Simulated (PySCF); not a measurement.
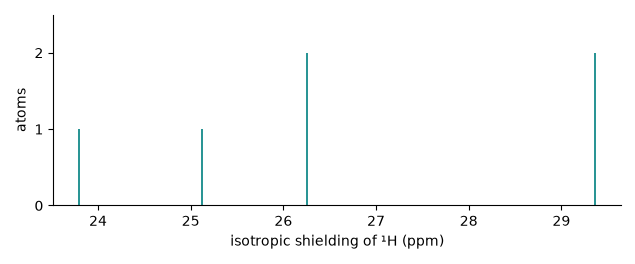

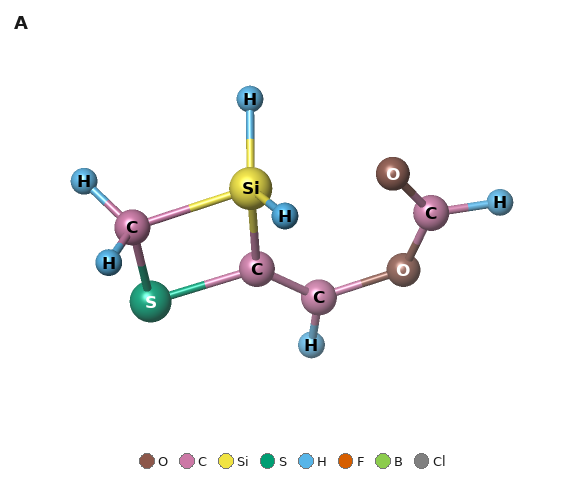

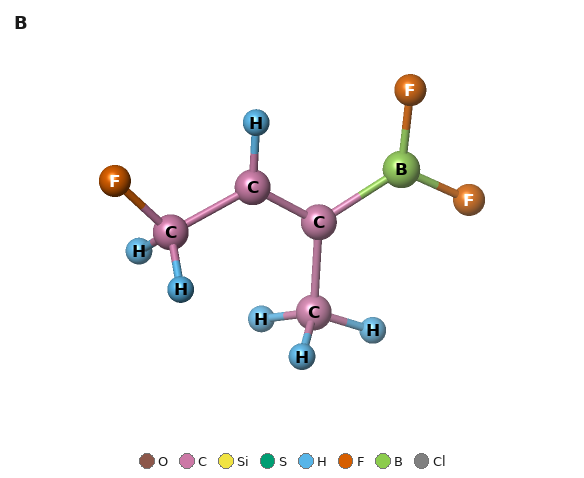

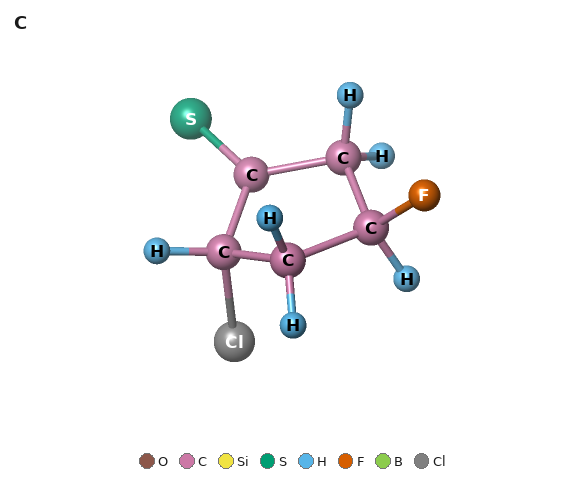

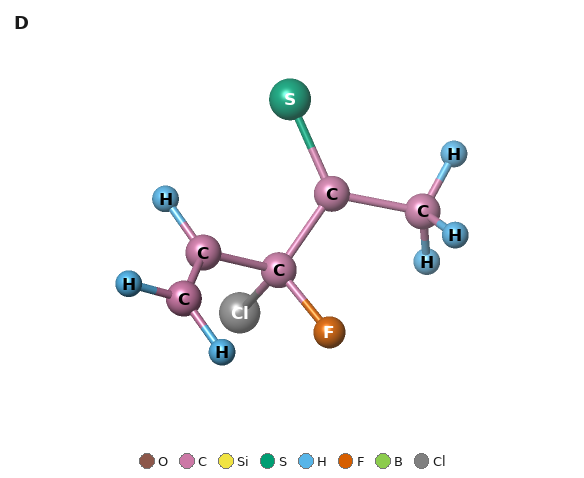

The sticks are computed shieldings of one of the molecules, for one fixed geometry (GFN2-xTB) with near-equal lines merged to their mean. Low shielding means a high chemical shift. Method: GIAO PBE0/pcSseg-1 NMR shielding, non-relativistic, gas phase (PySCF 2.14.0).

### Which molecule gives this pattern?

A, `O=CO/C=C1\[SiH2]CS1`. Its 6 H atoms give lines at 23.79, 25.12, 26.25 (2 atoms), 29.36 (2 atoms) ppm.

The geometry is semi-empirical. Around B, Si such bond lengths and angles can be off by a tenth of an ångström or more and by several degrees, and values that hang on the shape move with them.

Cost: 4 timed runs behind this (PBE0/pcSseg-1 NMR shielding; inputs of 14 atoms) took 38 to 55 s of wall time each, on one thread of Intel Xeon or Intel Xeon at 2.7 GHz. The hosts were shared with other jobs.
